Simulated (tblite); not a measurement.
# Run report: C$_{4}$H$_{7}$FO$_{2}$Si, geometry relaxation

- system: C$_{4}$H$_{7}$FO$_{2}$Si, SMILES FC1=CO[SiH2]OCC1
- method: GFN2-xTB geometry optimisation, gas phase (tblite 0.8.0)

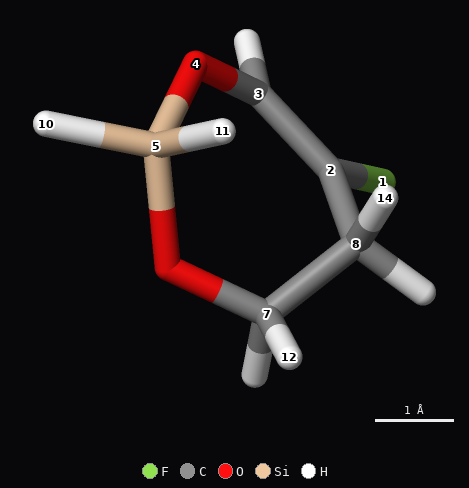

**Figure 1.** The input geometry (stick view, seen at a tilt; atoms are numbered from 1 in the order of the input). Bond lengths as drawn: C–C 1.34 to 1.53 Å, C–F 1.35 Å, C–H 1.08 to 1.11 Å, C–O 1.37 to 1.42 Å, H–Si 1.48 to 1.49 Å and O–Si 1.65 to 1.67 Å.

Input file:
```
{"job": {"xc": "GFN2-xTB", "basis": "xTB", "kind": "relax"}, "charge": 0, "multiplicity": 1}
F     -1.877700     1.590500     1.363200
C     -1.002100     1.012500     0.518000
C     -0.003400     1.778200     0.044400
O      1.009300     1.471900    -0.828600
Si     1.632900    -0.069500    -0.983900
O      1.254600    -0.977200     0.343600
C     -0.079500    -1.358400     0.641100
C     -1.209000    -0.429300     0.190200
H      0.051500     2.831200     0.298300
H      3.100700    -0.001300    -1.150000
H      1.026500    -0.716200    -2.182600
H     -0.249300    -2.366900     0.231500
H     -0.138400    -1.468600     1.745400
H     -1.365200    -0.525200    -0.899500
H     -2.155300    -0.763700     0.646900
```

The first line tells a small driver script what to run in tblite; the rest is the geometry in Å.

Hardware: 1 CPU thread, shared host.

Launched with:
```bash
OMP_NUM_THREADS=1 python <driver script> task.json out
```

The program's output:
```
step      E/eV     max force
  0    -729.39152    1.813
  1    -729.47467    0.918
  2    -729.52148    0.523
  3    -729.54561    0.361
  4    -729.55955    0.358
  5    -729.57101    0.330
  6    -729.58636    0.335
  7    -729.59868    0.281
  8    -729.60777    0.254
  9    -729.61442    0.209
 10    -729.62036    0.185
 11    -729.62541    0.181
 12    -729.62969    0.167
 13    -729.63376    0.169
 14    -729.63810    0.178
 15    -729.64257    0.176
 16    -729.64675    0.162
 17    -729.65040    0.171
 18    -729.65369    0.158
 19    -729.65687    0.132
 20    -729.66008    0.147
 21    -729.66335    0.175
 22    -729.66632    0.169
 23    -729.66852    0.132
 24    -729.67012    0.095
 25    -729.67152    0.086
 26    -729.67268    0.095
 27    -729.67346    0.068
 28    -729.67395    0.049
 29    -729.67434    0.060
 30    -729.67472    0.058
 31    -729.67504    0.050
 32    -729.67528    0.040
 33    -729.67550    0.035
 34    -729.67574    0.039
 35    -729.67597    0.047
 36    -729.67612    0.034
 37    -729.67620    0.024
 38    -729.67627    0.029
 39    -729.67635    0.027
 40    -729.67642    0.021
 41    -729.67646    0.013
 42    -729.67647    0.008
 43    -729.67648    0.010
 44    -729.67650    0.009
 45    -729.67651    0.006
 46    -729.67651    0.006
 47    -729.67652    0.006
 48    -729.67652    0.007
 49    -729.67653    0.005
 50    -729.67653    0.004
 51    -729.67653    0.004
 52    -729.67654    0.005
 53    -729.67654    0.007
 54    -729.67654    0.005
 55    -729.67655    0.005
 56    -729.67655    0.004
 57    -729.67655    0.004
 58    -729.67655    0.004
 59    -729.67655    0.004
 60    -729.67656    0.003
 61    -729.67656    0.004
 62    -729.67656    0.004
 63    -729.67656    0.004
 64    -729.67656    0.004
 65    -729.67656    0.003
```

Trajectory as extended XYZ (Å, eV, eV/Å), 12 frames, from step=0 to step=65:
```
15
Properties=species:S:1:pos:R:3:forces:R:3 step=0 energy=-729.39152
F    -1.8777    1.5905    1.3632   -0.2090  -0.0190   0.1100
C    -1.0021    1.0125    0.5180    1.6240   0.3280  -0.7350
C    -0.0034    1.7782    0.0444   -0.0750   0.2210  -0.1710
O     1.0093    1.4719   -0.8286   -0.5360  -0.9980   0.6180
Si    1.6329   -0.0695   -0.9839   -0.0140  -0.2470  -0.2130
O     1.2546   -0.9772    0.3436   -0.4860   0.5800  -0.7180
C    -0.0795   -1.3584    0.6411    0.1720  -0.3980   0.8220
C    -1.2090   -0.4293    0.1902   -0.5740  -0.2520  -0.4150
H     0.0515    2.8312    0.2983   -0.1560  -0.0410   0.1710
H     3.1007   -0.0013   -1.1500   -0.6620   0.0790   0.4270
H     1.0265   -0.7162   -2.1826    0.1180   0.2880   0.2880
H    -0.2493   -2.3669    0.2315    0.0210   0.1800  -0.1080
H    -0.1384   -1.4686    1.7454    0.1860   0.1700  -0.3460
H    -1.3652   -0.5252   -0.8995    0.2410   0.0630   0.2200
H    -2.1553   -0.7637    0.6469    0.3490   0.0480   0.0490
15
Properties=species:S:1:pos:R:3:forces:R:3 step=5 energy=-729.57101
F    -1.8598    1.5695    1.3392   -0.1450   0.0340   0.1270
C    -0.9491    1.0060    0.5073    0.1230  -0.0210  -0.0720
C     0.0034    1.7971    0.0285    0.1090   0.0310  -0.0020
O     0.9909    1.4129   -0.8062   -0.0220   0.2950  -0.0860
Si    1.6106   -0.0922   -1.0040   -0.1220   0.0010  -0.0040
O     1.2067   -0.9506    0.3085    0.1150  -0.1050   0.0250
C    -0.0870   -1.3659    0.6539    0.0200  -0.1470   0.1790
C    -1.2047   -0.4352    0.1830   -0.1230  -0.0340  -0.0880
H     0.0434    2.8451    0.3142    0.0260  -0.1370  -0.0650
H     3.0489    0.0113   -1.0918   -0.0290   0.0400   0.2850
H     1.0265   -0.6951   -2.1870   -0.1080  -0.0280  -0.3110
H    -0.2467   -2.3629    0.2247   -0.0560  -0.0400   0.0480
H    -0.1124   -1.4516    1.7490    0.0570   0.0420  -0.0860
H    -1.3388   -0.5279   -0.9010    0.1040  -0.0280   0.0510
H    -2.1363   -0.7525    0.6599    0.0500   0.0970   0.0000
15
Properties=species:S:1:pos:R:3:forces:R:3 step=11 energy=-729.62541
F    -1.8518    1.5525    1.3411    0.1580  -0.0050  -0.0370
C    -0.9252    1.0020    0.5018   -0.0900  -0.0750   0.0520
C     0.0198    1.7994    0.0197   -0.1180   0.0120  -0.0030
O     0.9881    1.4376   -0.8403   -0.0820  -0.0370  -0.0380
Si    1.5613   -0.0914   -1.0411    0.0490  -0.0410   0.0290
O     1.2025   -0.9762    0.2689   -0.1340  -0.1010  -0.0690
C    -0.0798   -1.3850    0.6673   -0.1030   0.0860  -0.0670
C    -1.1893   -0.4417    0.1846    0.0310   0.0360   0.0260
H     0.0523    2.8392    0.3094    0.0310   0.0970   0.0030
H     2.9933    0.0281   -0.9457    0.1160  -0.0210   0.0200
H     1.0032   -0.6656   -2.2680    0.0460   0.1110   0.0100
H    -0.2683   -2.3866    0.2572    0.0130   0.0040   0.1050
H    -0.0842   -1.4387    1.7603    0.0770   0.0050   0.0040
H    -1.2947   -0.5474   -0.8993   -0.0220  -0.0200   0.0250
H    -2.1317   -0.7181    0.6622    0.0290  -0.0500  -0.0600
15
Properties=species:S:1:pos:R:3:forces:R:3 step=17 energy=-729.65040
F    -1.8165    1.5549    1.3756    0.0040  -0.0610   0.0340
C    -0.9258    1.0016    0.5048   -0.0580  -0.0030   0.0260
C     0.0015    1.8079    0.0012    0.0290  -0.0870   0.0200
O     0.9437    1.4308   -0.8802    0.0610  -0.0620  -0.0110
Si    1.5716   -0.0845   -1.0456   -0.0220  -0.0150  -0.0630
O     1.1763   -1.0345    0.2035    0.0630   0.0420   0.0020
C    -0.0949   -1.3898    0.6728    0.0770   0.0030  -0.0410
C    -1.1932   -0.4426    0.1849    0.0290  -0.0070   0.0370
H     0.0634    2.8485    0.2966   -0.0540  -0.0370  -0.0260
H     3.0063    0.0195   -0.8592   -0.0980  -0.0090  -0.0390
H     1.0279   -0.5872   -2.3122    0.1590   0.0590   0.0200
H    -0.3002   -2.4094    0.3268   -0.1180  -0.0320  -0.0250
H    -0.0403   -1.4150    1.7654   -0.0210   0.1330   0.0450
H    -1.2842   -0.5626   -0.8976    0.0010   0.0600  -0.0270
H    -2.1399   -0.7295    0.6411   -0.0530   0.0180   0.0480
15
Properties=species:S:1:pos:R:3:forces:R:3 step=23 energy=-729.66852
F    -1.7875    1.5313    1.4227   -0.0870   0.0070   0.0610
C    -0.9318    0.9889    0.5162    0.0640   0.0620   0.0350
C    -0.0081    1.7879   -0.0025    0.0220   0.0470  -0.0070
O     0.9135    1.4074   -0.9028   -0.0010   0.0010   0.0200
Si    1.5775   -0.0893   -1.0557   -0.0040  -0.0050  -0.0150
O     1.1614   -1.0800    0.1528   -0.0290  -0.0300  -0.0530
C    -0.0998   -1.3890    0.6751   -0.0160  -0.0030   0.0470
C    -1.1983   -0.4470    0.1894   -0.0540   0.0200  -0.0430
H     0.0486    2.8332    0.2728   -0.0100  -0.0010   0.0330
H     2.9986    0.0098   -0.8119    0.0540   0.0210  -0.0080
H     1.1201   -0.5097   -2.3733    0.0490  -0.0830  -0.0900
H    -0.3605   -2.4167    0.3853    0.0750   0.0290   0.0500
H    -0.0099   -1.3381    1.7664   -0.0330  -0.0310  -0.0020
H    -1.2787   -0.5471   -0.8957   -0.0250  -0.0220  -0.0460
H    -2.1495   -0.7336    0.6393   -0.0070  -0.0130   0.0190
15
Properties=species:S:1:pos:R:3:forces:R:3 step=29 energy=-729.67434
F    -1.7918    1.5233    1.4419    0.0080   0.0170  -0.0210
C    -0.9348    0.9913    0.5278   -0.0030  -0.0120  -0.0360
C    -0.0107    1.7872    0.0028   -0.0060   0.0020   0.0120
O     0.9064    1.3982   -0.9008   -0.0330   0.0140   0.0130
Si    1.5826   -0.0936   -1.0682   -0.0100   0.0220   0.0280
O     1.1506   -1.0952    0.1264   -0.0140  -0.0040   0.0010
C    -0.1048   -1.3831    0.6761   -0.0070  -0.0200   0.0050
C    -1.2059   -0.4430    0.1876   -0.0080  -0.0180   0.0050
H     0.0451    2.8337    0.2767    0.0350  -0.0250   0.0140
H     3.0039    0.0130   -0.8107    0.0030   0.0180   0.0000
H     1.1701   -0.5125   -2.4046    0.0110  -0.0280  -0.0050
H    -0.3627   -2.4172    0.4126   -0.0010   0.0040   0.0090
H    -0.0107   -1.3171    1.7677    0.0310   0.0130  -0.0500
H    -1.2875   -0.5425   -0.8996   -0.0110   0.0060   0.0370
H    -2.1542   -0.7346    0.6422    0.0050   0.0100  -0.0120
15
Properties=species:S:1:pos:R:3:forces:R:3 step=35 energy=-729.67597
F    -1.7912    1.5259    1.4441    0.0060  -0.0070  -0.0110
C    -0.9388    0.9904    0.5273   -0.0220  -0.0100   0.0060
C    -0.0126    1.7847    0.0048    0.0020  -0.0150   0.0060
O     0.8948    1.3961   -0.9073    0.0140  -0.0110  -0.0190
Si    1.5821   -0.0898   -1.0704    0.0330  -0.0180  -0.0290
O     1.1418   -1.1074    0.1062    0.0030   0.0000  -0.0050
C    -0.1077   -1.3837    0.6739    0.0010   0.0170  -0.0080
C    -1.2118   -0.4444    0.1890    0.0080   0.0060   0.0020
H     0.0580    2.8268    0.2878    0.0010   0.0090   0.0160
H     3.0018    0.0241   -0.7998   -0.0140   0.0200   0.0070
H     1.1980   -0.5151   -2.4143   -0.0060   0.0060   0.0150
H    -0.3696   -2.4211    0.4309   -0.0160   0.0010  -0.0130
H     0.0069   -1.3014    1.7602   -0.0050   0.0070   0.0310
H    -1.2951   -0.5433   -0.8968   -0.0100  -0.0040  -0.0090
H    -2.1608   -0.7339    0.6424    0.0060  -0.0020   0.0120
15
Properties=species:S:1:pos:R:3:forces:R:3 step=41 energy=-729.67646
F    -1.7920    1.5261    1.4417    0.0010   0.0010   0.0020
C    -0.9410    0.9898    0.5247    0.0070   0.0020   0.0040
C    -0.0102    1.7811    0.0061   -0.0020   0.0020  -0.0070
O     0.8933    1.3929   -0.9109    0.0020  -0.0020   0.0050
Si    1.5857   -0.0913   -1.0734   -0.0080   0.0020   0.0040
O     1.1407   -1.1102    0.1007    0.0050   0.0010   0.0040
C    -0.1078   -1.3813    0.6735    0.0000  -0.0010  -0.0070
C    -1.2136   -0.4445    0.1886   -0.0050   0.0020  -0.0020
H     0.0635    2.8218    0.2955    0.0070  -0.0020  -0.0050
H     3.0022    0.0357   -0.7950    0.0010   0.0030   0.0010
H     1.2016   -0.5180   -2.4160    0.0020   0.0040   0.0000
H    -0.3746   -2.4181    0.4320    0.0020  -0.0030   0.0050
H     0.0093   -1.2959    1.7605   -0.0060   0.0010  -0.0110
H    -1.3014   -0.5456   -0.8969   -0.0040  -0.0070  -0.0020
H    -2.1599   -0.7346    0.6470   -0.0020  -0.0030   0.0070
15
Properties=species:S:1:pos:R:3:forces:R:3 step=47 energy=-729.67652
F    -1.7914    1.5261    1.4420    0.0010  -0.0010   0.0000
C    -0.9408    0.9896    0.5246    0.0010   0.0010  -0.0040
C    -0.0103    1.7809    0.0054    0.0040   0.0000   0.0010
O     0.8936    1.3923   -0.9108   -0.0010   0.0020  -0.0020
Si    1.5860   -0.0915   -1.0733   -0.0030   0.0030   0.0040
O     1.1411   -1.1105    0.1008   -0.0030  -0.0010  -0.0010
C    -0.1081   -1.3813    0.6723    0.0000  -0.0020   0.0030
C    -1.2145   -0.4447    0.1881   -0.0010   0.0000   0.0000
H     0.0659    2.8212    0.2953   -0.0020  -0.0020  -0.0020
H     3.0020    0.0382   -0.7938    0.0030  -0.0010   0.0000
H     1.2028   -0.5168   -2.4164    0.0020   0.0010   0.0000
H    -0.3748   -2.4186    0.4328    0.0040   0.0000  -0.0020
H     0.0078   -1.2944    1.7590    0.0000  -0.0020   0.0020
H    -1.3043   -0.5472   -0.8971   -0.0050   0.0010   0.0010
H    -2.1595   -0.7352    0.6493    0.0000   0.0010   0.0010
15
Properties=species:S:1:pos:R:3:forces:R:3 step=53 energy=-729.67654
F    -1.7903    1.5257    1.4421    0.0000   0.0030   0.0010
C    -0.9405    0.9895    0.5239   -0.0010  -0.0020   0.0000
C    -0.0097    1.7807    0.0050   -0.0030   0.0000  -0.0010
O     0.8936    1.3927   -0.9118    0.0000   0.0010  -0.0010
Si    1.5862   -0.0910   -1.0728    0.0070  -0.0010  -0.0020
O     1.1406   -1.1105    0.1005   -0.0020   0.0030   0.0010
C    -0.1085   -1.3815    0.6721    0.0000  -0.0010   0.0010
C    -1.2152   -0.4449    0.1882    0.0010  -0.0030   0.0010
H     0.0660    2.8210    0.2948   -0.0010   0.0010   0.0010
H     3.0025    0.0384   -0.7930   -0.0020  -0.0010   0.0020
H     1.2046   -0.5158   -2.4164    0.0000  -0.0010  -0.0020
H    -0.3740   -2.4191    0.4326   -0.0020   0.0020  -0.0020
H     0.0074   -1.2945    1.7590    0.0000  -0.0010  -0.0010
H    -1.3072   -0.5476   -0.8968    0.0000  -0.0010   0.0010
H    -2.1598   -0.7349    0.6509    0.0020   0.0020   0.0010
15
Properties=species:S:1:pos:R:3:forces:R:3 step=59 energy=-729.67655
F    -1.7892    1.5262    1.4424    0.0010   0.0000  -0.0010
C    -0.9402    0.9892    0.5236    0.0000   0.0010   0.0000
C    -0.0100    1.7805    0.0040    0.0010   0.0010   0.0010
O     0.8934    1.3930   -0.9130   -0.0010  -0.0010  -0.0010
Si    1.5870   -0.0906   -1.0731   -0.0020   0.0000   0.0000
O     1.1401   -1.1092    0.1003    0.0030  -0.0020   0.0000
C    -0.1087   -1.3817    0.6717    0.0000   0.0020  -0.0010
C    -1.2157   -0.4452    0.1888   -0.0010   0.0020   0.0010
H     0.0654    2.8207    0.2945    0.0010   0.0010  -0.0020
H     3.0028    0.0381   -0.7910    0.0000   0.0000   0.0000
H     1.2063   -0.5156   -2.4171    0.0020   0.0000   0.0010
H    -0.3740   -2.4191    0.4313    0.0000   0.0000  -0.0020
H     0.0073   -1.2957    1.7586    0.0000  -0.0010   0.0010
H    -1.3094   -0.5486   -0.8960    0.0010   0.0010   0.0010
H    -2.1597   -0.7340    0.6530   -0.0020  -0.0030   0.0020
15
Properties=species:S:1:pos:R:3:forces:R:3 step=65 energy=-729.67656
F    -1.7886    1.5272    1.4426   -0.0020   0.0000   0.0010
C    -0.9403    0.9896    0.5237    0.0010   0.0000   0.0020
C    -0.0101    1.7806    0.0035   -0.0010  -0.0010  -0.0010
O     0.8924    1.3927   -0.9142   -0.0010  -0.0010   0.0000
Si    1.5872   -0.0904   -1.0731   -0.0010   0.0000   0.0010
O     1.1402   -1.1090    0.1004    0.0000   0.0010   0.0000
C    -0.1087   -1.3819    0.6713    0.0000  -0.0010   0.0000
C    -1.2161   -0.4450    0.1898    0.0020   0.0010   0.0000
H     0.0654    2.8211    0.2933    0.0000  -0.0010  -0.0010
H     3.0026    0.0381   -0.7891    0.0010   0.0020   0.0000
H     1.2087   -0.5155   -2.4176    0.0000   0.0000   0.0010
H    -0.3741   -2.4187    0.4289   -0.0010  -0.0020   0.0010
H     0.0073   -1.2976    1.7583    0.0000  -0.0010   0.0000
H    -1.3106   -0.5489   -0.8949   -0.0020   0.0020   0.0000
H    -2.1595   -0.7344    0.6552    0.0020   0.0020  -0.0010
```

Summary:

- outcome: converged
- total energy: −729.6766 eV
- peak memory: 0.18 GiB

Timing: the GFN2-xTB geometry optimisation behind this (15 atoms in its input) took 0.37 s (wall time) on one thread of Intel Xeon Platinum 8488C. The machine was shared with other jobs.
